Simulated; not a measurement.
Run report: B$_{3}$F$_{2}$, single-point calculation

System: B$_{3}$F$_{2}$ (P1, 5 atoms in the cell).
Method: DFT PBE, scalar-relativistic, plane waves, PAW, spin-polarised.

The structure was built on a prototype by a generator; it need not be a known phase. It belongs to a series of runs on one base structure; here: the structure that the rattled anti-A-type sesquioxide type (P-3m1, No. 164) fell into. Figures and captions count atoms from 1; the log counts them from 0 in places.

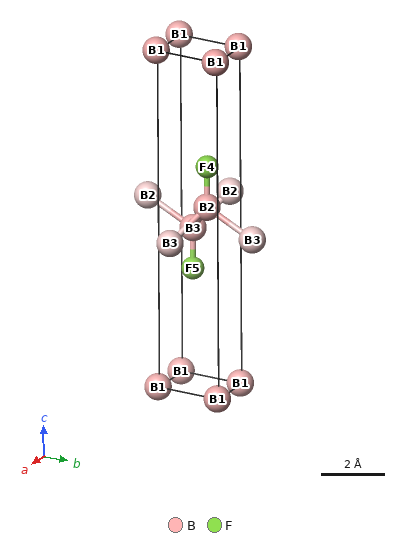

The structure as given in the input (ball-and-stick view of the cell of the calculation, seen slightly off an axis; neighbours outside the cell are drawn fainter; atoms are numbered from 1 in the order of the input).

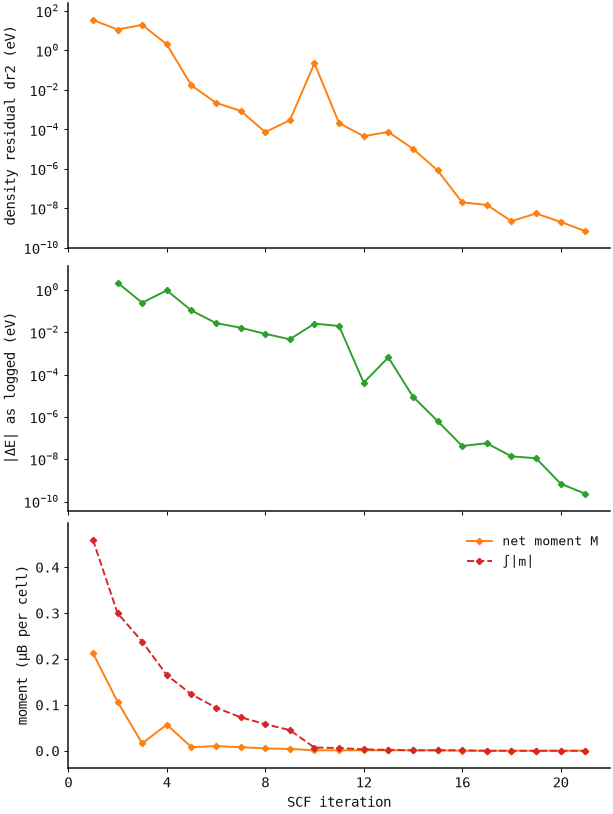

Convergence of the self-consistent field: density residual dr2, size of the energy change and magnetic moment against the SCF iteration. The residual falls unevenly and jumps up by a factor of two or more 3 times on the way down. The net moment goes from 0.2 to 0.0 μB per cell, and ∫|m| falls to zero.

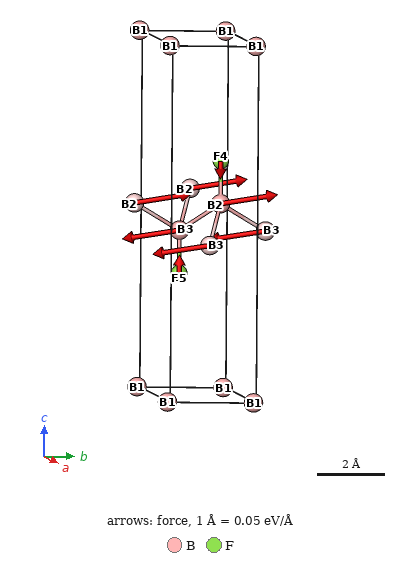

Forces on the atoms as red arrows (ball-and-stick view of the cell of the calculation, seen slightly off an axis; neighbours outside the cell are drawn fainter; atoms are numbered from 1 in the order of the input). The largest act on B2, B3 (0.09 eV/Å); F4, F5 (0.03 eV/Å). The geometry is not a stationary point of this energy.

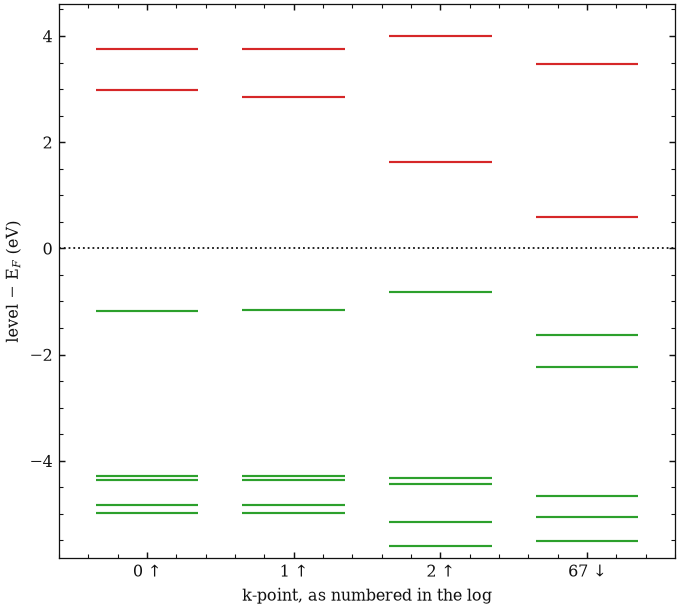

Kohn–Sham levels near the Fermi level (dotted) at the few k-points that the log prints; levels within 0.02 eV of each other stand side by side. The system is metallic on the full mesh.

These pictures come from the run below.

## Input file
```yaml
crystal:
  lattice:
    - [2.4140555955, 0.0, 0.0]
    - [1.1330646695, 2.3488609505, 0.0]
    - [0.2041167012, 0.0247743764, 11.0661504671]
  atoms:
    - { symbol: B, position: [0.9888940781, 0.9720558215, 0.0003406652] }
    - { symbol: B, position: [0.6619782785, 0.6881865283, 0.5443507273] }
    - { symbol: B, position: [0.3435758783, 0.3257906843, 0.4554796241] }
    - { symbol: F, position: [0.6523799308, 0.6913729408, 0.6641086895], spin: 1.0 }
    - { symbol: F, position: [0.3531718343, 0.3225940252, 0.3357202941], spin: 1.0 }
basis:
  ecutwfc: 420
kpoints:
  mp_grid: { grid: [8, 8, 2] }
hamiltonian:
  xc: pbe
scf:
  occupations: { method: gaussian, width: 0.1 }
  lower_state_search: "off"
output:
  forces: true
  stress: true
  eigenvalues: true
  populations: true
magnetization:
  spin_polarized: true
```

Launched with:
```bash
dft run input.yaml --threads 1 --pin off --max-ram 2560MiB --backend cpu --events-out ev --progress --plain --runs-dir out
```

## Output
```
Engine: dft, aarch64-unknown-linux-gnu
Pseudopotentials: kind: paw
Pseudopotential: B, paw, valence charge 3, recommended cutoff 420 eV (normal), B.paw
Pseudopotential: F, paw, valence charge 7, recommended cutoff 420 eV (normal), F.paw
Functional definition: PBE
  parameter kappa = 0.804
  parameter beta = 0.06672455060314922
  exchange = pbe_x(kappa = kappa, mu = beta*pi^2/3)
  correlation = pbe_c(beta = beta)
Crystal: 5 atoms, lattice volume = 62.748 Å³
Basis set: ecut = 420 eV, 1217 PW (Γ), exchange–correlation on 36×36×150 points (8 copies of the dense FFT grid, shifted against one another)
Bands: 18, of which v1, the nominal top of the filled ones, is band 12 counted from 1 (11 counted from 0)
Symmetry: 1 space group operations
Space group: P1 (ITA 1), of the structure as read, at distance tolerance 4.0e-5 Å
Magnetic group: BNS 1.1 (UNI 1), of the structure as read, at distance tolerance 4.0e-5 Å
k-points: 68 of 128 (time reversal used)
Non-local potential: B, projectors of the file, l = 0: 2, l = 1: 2, l = 2: 1
Non-local potential: F, projectors of the file, l = 0: 2, l = 1: 2, l = 2: 1
PAW form: soft (Blöchl's): semilocal exchange-correlation on the pseudo side does not see the compensation charge
PAW one-centre angular grid: B, 110 points (default); XC on 64 Gauss nodes
PAW one-centre angular grid: F, 110 points (default); XC on 64 Gauss nodes
Starting moments: Σ|m| = 2 μB on 2 of 5 sites
Initial wavefunctions: pseudopotential atomic-orbital guess
Functional: x = pbe(κ = 0.804, μ = 0.2195149727645171), c = pbe(β = 0.06672455060314922)
SCF iter   1: F=—  HF=-2083.562373 eV  |F-HF|=—  |Δ(HF+E_count)|=         —  Δρ=1.01e-1 (↑1.01e-1 ↓5.24e-2)  dr2=3.47e1  dr2_m=1.64e0  M=0.213 μB ∫|m|=0.460 μB  β_m=0.30  ethr=3.10e-3  ⟨swp⟩=6.0  Hψ=13486  notcnv=0
preconditioner: auto → none  [metal: Δε(μ)=0.018 eV  Ē_g=14.035 eV  σ=0.100 eV  W_gap=0.10  n_scr=8 (ndim 8)  ℏωp=22.4 eV  f_vac=0.192  D(μ)=1.36/eV (n_scr^D=6)  sad-step TF]
SCF iter   2: F=—  HF=-2081.367144 eV  |F-HF|=—  |Δ(HF+E_count)|=    2.20e0  Δρ=5.69e-2 (↑5.69e-2 ↓4.80e-2)  dr2=1.14e1  dr2_m=1.08e0  M=0.107 μB ∫|m|=0.300 μB  β_m=0.30  ethr=3.10e-3  ⟨swp⟩=3.0  Hψ=5673  notcnv=0  defer=245
SCF iter   3: F=—  HF=-2081.614491 eV  |F-HF|=—  |Δ(HF+E_count)|=   2.47e-1  Δρ=4.30e-2 (↑4.30e-2 ↓3.74e-2)  dr2=1.97e1  dr2_m=6.39e-1  M=0.016 μB ∫|m|=0.238 μB  β_m=0.30  ethr=3.10e-3  ⟨swp⟩=3.3  Hψ=5829  notcnv=0  defer=237
SCF iter   4: F=—  HF=-2080.667957 eV  |F-HF|=—  |Δ(HF+E_count)|=   9.47e-1  Δρ=3.19e-2 (↑2.33e-2 ↓3.19e-2)  dr2=2.04e0  dr2_m=3.55e-1  M=0.057 μB ∫|m|=0.165 μB  β_m=0.30  ethr=3.10e-3  ⟨swp⟩=2.5  Hψ=4279  notcnv=0  defer=226
SCF iter   5: F=—  HF=-2080.561185 eV  |F-HF|=—  |Δ(HF+E_count)|=   1.07e-1  Δρ=2.02e-2 (↑1.81e-2 ↓2.02e-2)  dr2=1.69e-2  dr2_m=2.08e-1  M=0.008 μB ∫|m|=0.123 μB  β_m=0.30  ethr=3.10e-3  ⟨swp⟩=2.7  Hψ=4565  notcnv=0  defer=216
SCF iter   6: F=—  HF=-2080.588320 eV  |F-HF|=—  |Δ(HF+E_count)|=   2.71e-2  Δρ=1.42e-2 (↑1.42e-2 ↓1.40e-2)  dr2=2.20e-3  dr2_m=1.13e-1  M=0.010 μB ∫|m|=0.094 μB  β_m=0.30  ethr=7.34e-5  ⟨swp⟩=2.1  Hψ=4157  notcnv=0  defer=210
SCF iter   7: F=—  HF=-2080.604644 eV  |F-HF|=—  |Δ(HF+E_count)|=   1.63e-2  Δρ=1.07e-2 (↑1.07e-2 ↓1.02e-2)  dr2=8.66e-4  dr2_m=6.27e-2  M=0.008 μB ∫|m|=0.073 μB  β_m=0.30  ethr=9.58e-6  ⟨swp⟩=2.0  Hψ=3671  notcnv=0  defer=210
SCF iter   8: F=—  HF=-2080.613016 eV  |F-HF|=—  |Δ(HF+E_count)|=   8.37e-3  Δρ=7.82e-3 (↑7.79e-3 ↓7.82e-3)  dr2=7.25e-5  dr2_m=3.50e-2  M=0.005 μB ∫|m|=0.058 μB  β_m=0.30  ethr=3.76e-6  ⟨swp⟩=2.2  Hψ=3805  notcnv=0  defer=210
Mixer restart at iter 8: flushing history
spin-set hold released at iteration 8 (site moments contracting): the magnetisation degrees of freedom join the quasi-Newton model from the next iteration; the mixer history was flushed
SCF iter   9: F=—  HF=-2080.617677 eV  |F-HF|=—  |Δ(HF+E_count)|=   4.66e-3  Δρ=5.87e-3 (↑5.87e-3 ↓5.81e-3)  dr2=2.87e-4  dr2_m=1.96e-2  M=0.004 μB ∫|m|=0.045 μB  β_m=0.65  ethr=3.15e-7  ⟨swp⟩=2.9  Hψ=4443  notcnv=0  defer=210
SCF iter  10: F=—  HF=-2080.643211 eV  |F-HF|=—  |Δ(HF+E_count)|=   2.55e-2  Δρ=2.60e-3 (↑2.39e-3 ↓2.60e-3)  dr2=2.21e-1  dr2_m=1.12e-4  M=0.001 μB ∫|m|=0.007 μB  β_m=0.37  ethr=3.15e-7  ⟨swp⟩=3.7  Hψ=6102  notcnv=0  defer=210  recentre
SCF iter  11: F=—  HF=-2080.623541 eV  |F-HF|=—  |Δ(HF+E_count)|=   1.97e-2  Δρ=3.53e-4 (↑2.90e-4 ↓3.53e-4)  dr2=2.06e-4  dr2_m=5.50e-5  M=0.001 μB ∫|m|=0.006 μB  β_m=0.53  ethr=3.15e-7  ⟨swp⟩=3.1  Hψ=6217  notcnv=0  defer=210
SCF iter  12: F=—  HF=-2080.623583 eV  |F-HF|=—  |Δ(HF+E_count)|=   4.15e-5  Δρ=1.91e-4 (↑1.72e-4 ↓1.91e-4)  dr2=4.50e-5  dr2_m=1.62e-5  M=0.001 μB ∫|m|=0.003 μB  β_m=0.60  ethr=3.15e-7  ⟨swp⟩=2.5  Hψ=3719  notcnv=0  defer=210
SCF iter  13: F=—  HF=-2080.622937 eV  |F-HF|=—  |Δ(HF+E_count)|=   6.46e-4  Δρ=1.52e-4 (↑1.52e-4 ↓1.24e-4)  dr2=7.35e-5  dr2_m=3.67e-6  M=0.001 μB ∫|m|=0.002 μB  β_m=0.60  ethr=1.96e-7  ⟨swp⟩=2.2  Hψ=3813  notcnv=0  defer=210
SCF iter  14: F=—  HF=-2080.622928 eV  |F-HF|=—  |Δ(HF+E_count)|=   9.05e-6  Δρ=4.16e-5 (↑4.16e-5 ↓3.26e-5)  dr2=1.03e-5  dr2_m=3.26e-7  M=0.001 μB ∫|m|=0.001 μB  β_m=0.52  ethr=1.96e-7  ⟨swp⟩=2.5  Hψ=3356  notcnv=0  defer=210
SCF iter  15: F=—  HF=-2080.622927 eV  |F-HF|=—  |Δ(HF+E_count)|=   6.39e-7  Δρ=1.62e-5 (↑1.03e-5 ↓1.62e-5)  dr2=8.37e-7  dr2_m=3.31e-8  M=0.001 μB ∫|m|=0.001 μB  β_m=0.45  ethr=4.48e-8  ⟨swp⟩=1.6  Hψ=2975  notcnv=0  defer=210
iter 16 did not close the SCF: its close was put off for a magnetic moment that had not settled (scf_convergence_deferred on its scf_iter line)
SCF iter  16: F=-2080.622927 eV  HF=-2080.622927 eV  |F-HF|=1.62e-8  |Δ(HF+E_count)|=   4.20e-8  Δρ=5.15e-6 (↑4.77e-6 ↓5.15e-6)  dr2=1.99e-8  dr2_m=1.22e-8  M=0.000 μB ∫|m|=0.001 μB  β_m=0.72  ethr=4.35e-10  ⟨swp⟩=10.2  Hψ=13723  notcnv=0
iter 17 did not close the SCF: its close was put off for a magnetic moment that had not settled (scf_convergence_deferred on its scf_iter line)
SCF iter  17: F=-2080.622927 eV  HF=-2080.622927 eV  |F-HF|=6.56e-9  |Δ(HF+E_count)|=   5.69e-8  Δρ=2.84e-6 (↑2.84e-6 ↓2.31e-6)  dr2=1.48e-8  dr2_m=3.06e-9  M=0.000 μB ∫|m|=0.000 μB  β_m=0.82  ethr=8.64e-11  ⟨swp⟩=2.8  Hψ=9273  notcnv=0
iter 18 did not close the SCF: its close was put off for a magnetic moment that had not settled (scf_convergence_deferred on its scf_iter line)
SCF iter  18: F=-2080.622927 eV  HF=-2080.622927 eV  |F-HF|=1.44e-9  |Δ(HF+E_count)|=   1.36e-8  Δρ=1.79e-6 (↑1.79e-6 ↓1.61e-6)  dr2=2.22e-9  dr2_m=1.42e-9  M=0.000 μB ∫|m|=0.000 μB  β_m=0.89  ethr=6.44e-11  ⟨swp⟩=2.0  Hψ=7056  notcnv=0
iter 19 did not close the SCF: its close was put off for a magnetic moment that had not settled (scf_convergence_deferred on its scf_iter line)
SCF iter  19: F=-2080.622927 eV  HF=-2080.622927 eV  |F-HF|=3.90e-9  |Δ(HF+E_count)|=   1.11e-8  Δρ=1.58e-6 (↑1.56e-6 ↓1.58e-6)  dr2=5.44e-9  dr2_m=2.97e-10  M=0.000 μB ∫|m|=0.000 μB  β_m=0.68  ethr=9.64e-12  ⟨swp⟩=1.3  Hψ=7172  notcnv=0
iter 20 did not close the SCF: its close was put off for a magnetic moment that had not settled (scf_convergence_deferred on its scf_iter line)
SCF iter  20: F=-2080.622927 eV  HF=-2080.622927 eV  |F-HF|=1.80e-9  |Δ(HF+E_count)|=  6.97e-10  Δρ=5.15e-7 (↑5.15e-7 ↓4.63e-7)  dr2=2.04e-9  dr2_m=7.41e-11  M=0.000 μB ∫|m|=0.000 μB  β_m=0.60  ethr=9.64e-12  ⟨swp⟩=1.6  Hψ=7424  notcnv=0
SCF iter  21: F=-2080.622927 eV  HF=-2080.622927 eV  |F-HF|=6.58e-10  |Δ(HF+E_count)|=  2.33e-10  Δρ=2.07e-7 (↑2.05e-7 ↓2.07e-7)  dr2=6.96e-10  dr2_m=1.15e-11  M=0.000 μB ∫|m|=0.000 μB  ethr=8.88e-12  ⟨swp⟩=1.4  Hψ=5775  notcnv=0
WARN: the starting moments were not kept: the SCF closed with an absolute magnetisation of 8.2e-6 μB, where they sum to 2 μB in size (2 sites). That is at most 0.1 of that sum. Measured as dr2_m measures the in/out step, that magnetisation stands 1.1e-11 eV from none, at or under the dr2_threshold of 1.0e-7 eV: it is no larger than a step whose dr2_m would equal this threshold. The system may hold no moment; this SCF shows only that its start led to no more than that. To try another start: raise the starting moments (crystal.atoms[].spin, magnetization.per_species, magnetization.initial_magnetization, or on a non-collinear deck that types none of these the spinor_matrix: blocks that start its atoms; where the total moment is fixed, keep their sum and leave initial_magnetization as it is; typed ones take the place of any that the run laid by itself, positive ones on a crystal's lanthanoids without a Hubbard term where scf.initial_density.shell_occupations: [] is typed) or, if the notice of its spin-set hold's release reads "site moments contracting" or "site moments show no strong build", lengthen the hold (scf.mixing.spin_hold: { on: { confirm: 4 } }). Each may lead to a state that holds a moment. A second SCF, from the converged charge density, with the starting moments and any scf.initial_density.shell_occupations laid on it anew, would have followed, and was not run: the deck does not ask for one (magnetization.retry_lost_moments is false, the default). To let it run, set magnetization.retry_lost_moments: true and run the deck again, where that key's refused combinations let it; where memory then withholds it, that run's warning says so.
SCF 1 converged in 21 iterations: F = -2080.622927 eV  dr2 = 6.96e-10
  greatest PAW one-centre occupation: 0.934 electrons in one spin orbital (limit 2), on the F atom at site 3 (counted from 0), in its partial waves of l = 0
SCF converged after 21 iterations
Magnetization: 0.0000 μB (11.5000 up, 11.5000 down)
Absolute magnetization: 0.0000 μB (∫|ρ↑−ρ↓|, with the PAW one-centre terms)
Spin contamination: 0.0000 ħ² per cell (⟨S²⟩ above its minimum at these occupations)
Per-site moments (μB) at R_I (Å): [(3.6749676163427775e-6, 0.99579793314375), (1.3285779944087903e-7, 0.5466903087461327), (1.2477822635756925e-7, 0.5466966576156362), (3.990641557746032e-8, 0.5466903087461327), (1.1556776183466137e-7, 0.5466966576156362)]
Free energy (F): -2080.622927 eV
Harris-Foulkes:  -2080.622927 eV  (|F-HF|=6.58e-10)
Internal energy: -2080.617421 eV  (E = F + TS)
E sigma→0 (E₀):  -2080.620174 eV
Entropy (-TS):   -0.005507 eV (-1.101 meV/atom)
Fermi energy:    2.874317 eV
--- Per-component energies (eV) ---
  E_band       = -155.978954
  E_kinetic    = 542.660425
  E_local      = -3099.355263  (includes V_loc(G=0)·N_el)
  E_nonlocal   = 186.379300
  E_hartree    = 1332.315609
  E_xc         = -249.160294
  E_vxc        = -309.959169  (∫ρ·V_xc dr)
  E_paw        = -636.876695  (= ΣΔE_a)
  E_vpaw       = -140.340976  (= ΣTr[D̂ρ^β])
  E_aug_tail   = 0.004120  (compensation charges beyond the density's cutoff)
  E_ewald      = -156.584622
  E_smearing   = -0.005507  (= −TS)
  E_closure    = -0.000000  (closes the sum)
  Σ components = -2080.622927   (vs F -2080.622927, Δ=0.00e0)
--- Forces (eV/Å), atoms counted from 1 ---
  atom   1  B     -0.00000006    -0.00000321    -0.00018860
  atom   2  B      0.05052556     0.07372400     0.01797370
  atom   3  B     -0.05053326    -0.07374186    -0.01756250
  atom   4  F      0.00430374    -0.00257356    -0.02827854
  atom   5  F     -0.00429589     0.00259453     0.02806226
  max |Σ_I F_I| component: 6.32e-6 eV/Å
--- Stress (GPa, compression-positive) ---
        1.615818      -0.496680       0.166767
       -0.496679      -0.432512       0.161776
        0.166767       0.161770      -0.182090
  P = ⅓ Tr σ = 0.3337 GPa (3.337 kbar)
--- Band table (eV; the first three rows and the last of 136) ---
  k-point 0 ↑: bands = ["-23.5802", "-23.5404", "-10.4150", "-6.4961", "-5.6745", "-4.8145", "-2.1118", "-1.9501", "-1.4874", "-1.4078", "1.6954", "5.8519", "6.6377", "9.0631", "9.1300", "10.2909", "11.7693", "12.0141"]
  k-point 1 ↑: bands = ["-23.5802", "-23.5404", "-10.4148", "-6.5092", "-5.6381", "-4.8414", "-2.1117", "-1.9502", "-1.4875", "-1.4079", "1.7189", "5.7317", "6.6381", "9.1056", "9.7404", "10.2908", "10.7248", "12.0141"]
  k-point 2 ↑: bands = ["-23.4905", "-23.4550", "-10.1527", "-6.3788", "-5.3391", "-4.8132", "-2.7233", "-2.2700", "-1.5645", "-1.4583", "2.0454", "4.4951", "6.8820", "8.4174", "8.8873", "9.5223", "11.7190", "12.0334"]
  k-point 67 ↓: bands = ["-22.5929", "-22.5918", "-6.5874", "-6.0817", "-5.2507", "-5.1666", "-3.0221", "-2.6350", "-2.1916", "-1.7801", "0.6395", "1.2406", "3.4688", "6.3431", "7.7163", "9.9391", "9.9743", "13.1690"]
--- Löwdin populations: 5 sites ---
  site symbol       q [e]    m [muB]
     0      B      2.9434     0.0000
     1      B      2.7539     0.0000
     2      B      2.7540     0.0000
     3      F      7.1960    -0.0000
     4      F      7.1960    -0.0000
  spilling = 0.006814 (of n_electrons = 23.000000)
```

## File populations.tsv
```
# site	symbol	l	j	q_up	q_dn
# orbitals = lowdin
# n_electrons = 23.000000
# spilling = 0.006814
0	B	0_2S	-	0.714574	0.714573
0	B	1_2P	-	0.757118	0.757113
1	B	0_2S	-	0.342664	0.342664
1	B	1_2P	-	1.034302	1.034302
2	B	0_2S	-	0.342676	0.342675
2	B	1_2P	-	1.034312	1.034311
3	F	0_2S	-	0.886913	0.886913
3	F	1_2P	-	2.711074	2.711075
4	F	0_2S	-	0.886916	0.886916
4	F	1_2P	-	2.711091	2.711091
```

## Results in brief

| quantity | value |
| --- | --- |
| outcome | converged |
| space group (tolerance 0.01 Å) | P1 (1) |
| electrons treated | 23 |
| free energy | −2080.6229 eV |
| Fermi energy | 2.874 eV |
| gap on the k-point mesh | none (metallic) |
| net moment of the cell | 0.00 μB |
| integrated absolute moment | 0.00 μB |
| pressure | 0.33 GPa |
| largest force (length of the vector) | 0.091 eV/Å |
| hardware | 1 thread of Arm Neoverse V1, 24 GiB of memory available, shared host |
| wall time | 38 s |
| peak memory | 0.41 GiB |

Warnings of the run: some starting moments were not kept.
